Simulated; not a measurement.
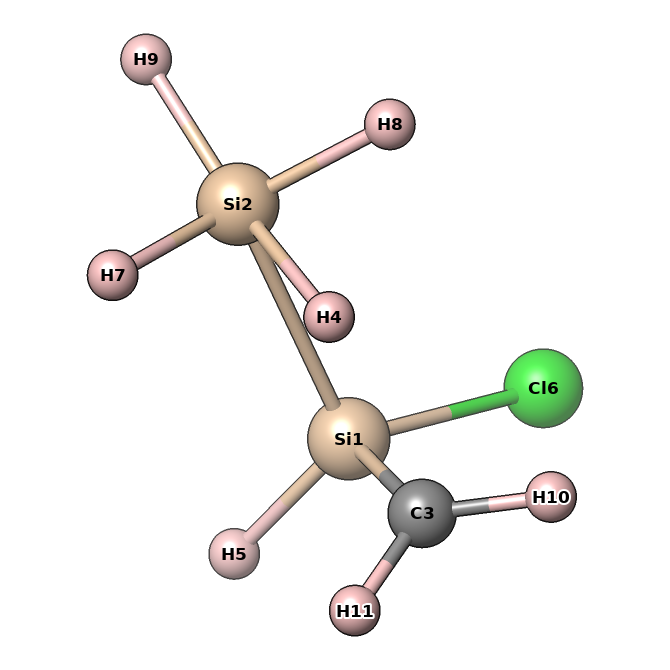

(Drawn from a calculation with the program.)

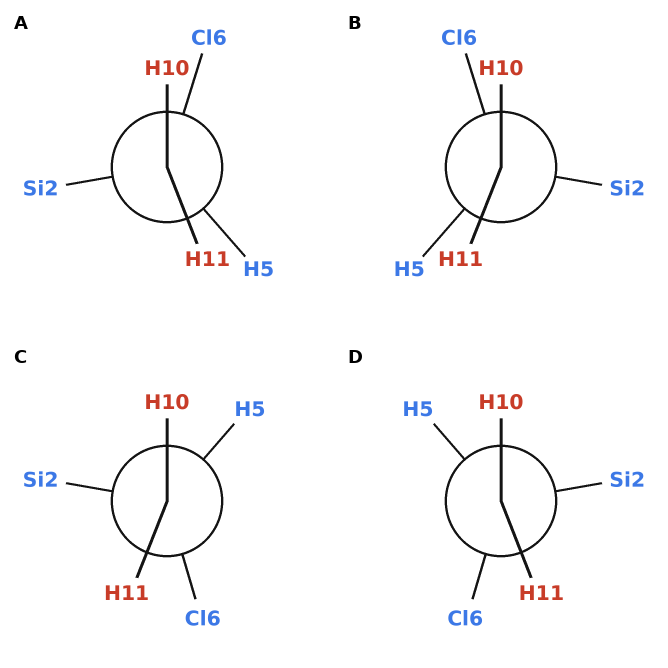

Distant atoms are faded towards the background colour. Bonds that would overlap in a projection are set slightly apart. Geometry: start.

Which Newman projection shows the view along C3–Si1, with C3 in front?

Answer. A. The torsion angle H10–C3–Si1–Cl6 is 16°, synperiplanar.

Time and hardware: the PBE0-D4/def2-SVP run behind this (11 atoms in its input) took 60 s of wall time on 4 threads of Arm Neoverse V1. The host was shared with other jobs. The program was a development build.
